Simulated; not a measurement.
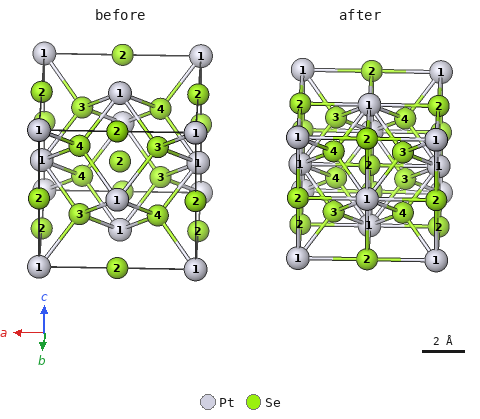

The structure of solid PtSe₃ (built on the BiF3 (D0_3)_225 type) (coarse preliminary run) before (left) and after (right) a relaxation, at one scale.

A ball-and-stick model of the conventional cell (4 times the calculation's cell), seen from a free direction. Lengths and directions refer to the drawn axes.

Case: BiF3 (D0_3) type (Fm-3m, No. 225).

These are results of DFT PBE, scalar-relativistic, plane waves, PAW, not measurements.

The input:
```yaml
crystal:
  lattice:
    - [0.0, 3.7670471361, 3.7670471361]
    - [3.7670471361, 0.0, 3.7670471361]
    - [3.7670471361, 3.7670471361, 0.0]
  atoms:
    - { symbol: Pt, position: [0.0, 0.0, 0.0] }
    - { symbol: Se, position: [0.5, 0.5, 0.5] }
    - { symbol: Se, position: [0.25, 0.25, 0.25] }
    - { symbol: Se, position: [0.75, 0.75, 0.75] }
basis:
  ecutwfc: 420
kpoints:
  mp_grid: { grid: [4, 4, 4] }
hamiltonian:
  xc: pbe
scf:
  occupations: { method: gaussian, width: 0.1 }
  lower_state_search: "off"
output:
  forces: true
  stress: true
  eigenvalues: true
relax:
  adjacent_minimum: "off"
  f_tol: 0.04
  max_steps: 70
  cell: { stress_tol: 0.4 }
```

> What changed between the two?

No atom moves by more than 0.005 Å relative to the cell. The drawn cell changes as follows: a = b = c 7.534 → 6.653 Å (−11.7 %); the volume changes by −31.1 %. Near-neighbour distances that change, for instance: Pt1–Se2 3.767 → 3.326 Å, Se3–Se4 3.767 → 3.326 Å, Se2–Se3 3.262 → 2.881 Å, Pt1–Se3 3.262 → 2.881 Å. The space group stays Fm-3m (No. 225). After 4 accepted moves (5 points after the start) the energy has fallen by 535 meV per atom. All forces vanish by symmetry, so only the cell relaxes. Pressure: −14.14 GPa at the start and 0.02 GPa at the end. The SCF was repeated once at an unchanged geometry on a basis and grid sized afresh for the cell, which shifted the energy by 0.8 meV per atom at most. The run took roughly 10 core-seconds on a shared host.
